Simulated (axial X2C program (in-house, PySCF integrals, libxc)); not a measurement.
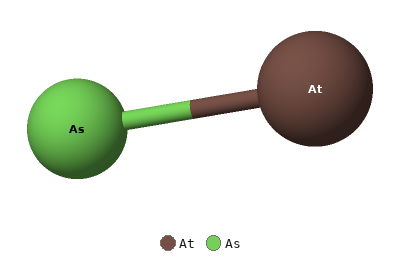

The molecule at the reference distance of 2.616 Å.

## AtAs: relativistic diatomic calculation

System: AtAs. The reference is closed-shell AtAs; the roots are vertical excitation energies. The distance is the PBE0 minimum at charge 0.
Method: EOM-EE-CCSD, two-component X2C with atomic mean-field Coulomb and Gaunt terms, At dyall-acv3z, As dyall-acv3z (cores contracted) (axial X2C program (in-house, PySCF integrals, libxc)).

**The input**
```
{"zs": [85, 33], "q": 0, "bas": ["dyall-acv3z", "dyall-acv3z"], "r0": 2.68, "eom": "ee", "thr": -1.0, "nmax": 88}
```

The line is the task of a batch: nuclear charges, charge, bases, a first guess of the distance and further settings. This report covers the levels named above. The log is that of the reference distance 2.616 Å.

Hardware: 1 thread of Arm Neoverse V1, 24 GiB of memory available, shared host.

The run was one of a batch that the task file lists, launched with:
```bash
python <driver script> task.json out
```

**Log**
```
two-component X2C + atomic mean field  HF
basis functions 283  fitting functions 1572  grid points 5804
iter        total energy     max residual
   1     -25129.521391501     1.33e+02
   2     -25131.525869106     1.23e+02
   3     -25133.181674301     1.06e+02
   4     -25134.289478222     8.68e+01
   5     -25135.771840503     4.77e+01
   6     -25136.424652389     1.91e+01
   7     -25136.576767637     6.25e+00
   8     -25136.701774821     1.10e+00
   9     -25136.726527666     1.35e+00
  10     -25136.732875879     6.93e-01
  11     -25136.733818402     4.20e-01
  12     -25136.734099775     1.37e-01
  13     -25136.734180208     9.97e-02
  14     -25136.734203910     7.29e-02
  15     -25136.734212377     1.77e-02
  16     -25136.734214944     1.92e-02
  17     -25136.734215850     1.02e-02
  18     -25136.734216191     6.34e-03
  19     -25136.734216291     3.42e-03
  20     -25136.734216326     1.94e-03
  21     -25136.734216337     7.28e-04
  22     -25136.734216340     5.57e-04
  23     -25136.734216341     1.79e-04
  24     -25136.734216341     8.64e-05
  25     -25136.734216341     2.64e-05
  26     -25136.734216341     1.06e-05
  27     -25136.734216341     8.11e-06
  28     -25136.734216341     4.17e-06
  29     -25136.734216341     3.06e-06
  30     -25136.734216341     9.55e-07
converged
one-electron -35484.34328334  Coulomb 10301.52914570  exact exchange -497.55355558  xc functional 0.00000000  nuclear repulsion 567.40905070  atomic mean-field constant -23.77557382
correlated 12  virtual 330  natural virtual 88  E(MP2) -0.237475859  MP2 remainder -0.035896720
iter   CCSD correlation   residual
   1     -0.219769327   1.64e-01
   2     -0.228815614   9.15e-02
   3     -0.233127805   6.26e-02
   4     -0.234590301   4.07e-02
   5     -0.235509698   2.10e-02
   6     -0.235733455   1.03e-02
   7     -0.235853505   5.01e-03
   8     -0.235882074   2.11e-03
   9     -0.235877854   7.75e-04
  10     -0.235883488   3.01e-04
  11     -0.235883561   1.36e-04
  12     -0.235885254   5.93e-05
  13     -0.235885114   2.71e-05
  14     -0.235885312   1.44e-05
  15     -0.235885446   8.18e-06
  16     -0.235885601   5.28e-06
  17     -0.235885742   3.18e-06
  18     -0.235885818   1.77e-06
  19     -0.235885847   9.42e-07
  20     -0.235885863   4.70e-07
(T) -0.013986068488221006  T1 0.0316  D1 0.0713  max T2 0.256
EOM-EE-CCSD roots
2*Omega      energy/Eh   energy/eV  one-particle weight
    0       0.09281688      2.5257      0.313
    0       0.09288281      2.5275      0.918
    0       0.09572419      2.6048      0.610
    0       0.10083108      2.7438      0.909
    0       0.13668483      3.7194      0.583
    2      -0.00517019     -0.1407      0.961
    2       0.10123375      2.7547      0.907
    2       0.11951131      3.2521      0.914
    2       0.14669695      3.9918      0.843
    4       0.02361874      0.6427      0.958
    4       0.11399378      3.1019      0.928
    4       0.14171079      3.8561      0.790
    6       0.10123334      2.7547      0.911
```

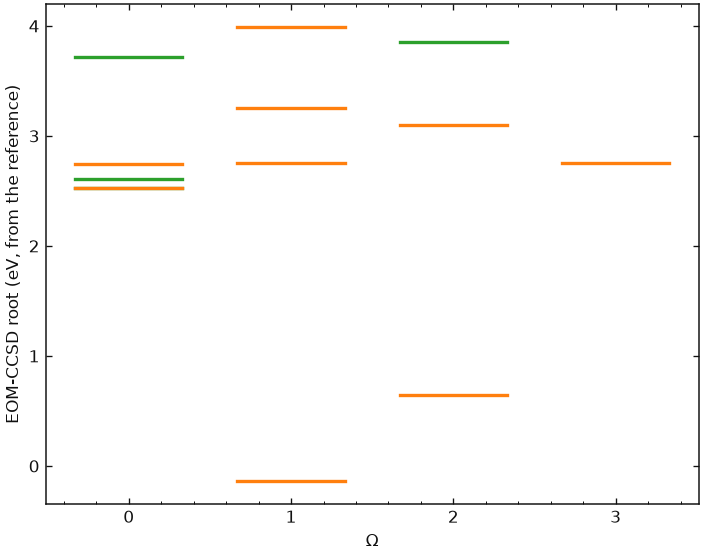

EOM-CCSD roots by Ω at 2.62 Å; roots whose one-particle weight is under 0.8 have the second colour. The lowest has Ω = 1 and lies at −0.141 eV, with one-particle weight 0.96. 4 of the 13 roots are less well described at this level.

**Key numbers**

| quantity | value |
| --- | --- |
| outcome | converged |
| HF energy of the reference AtAs | −25136.73422 hartree |
| MP2 energy of the reference AtAs | −25136.97169 hartree |
| CCSD energy of the reference AtAs (with the MP2 share of the virtual spinors left out of the coupled-cluster step) | −25137.00600 hartree |
| CCSD(T) energy of the reference AtAs | −25137.01998 hartree |
| T1 diagnostic (spinor form; for a closed shell √2 times the usual value) | 0.032 |
| wall time | 40 s |
| peak memory | 0.8 GiB |
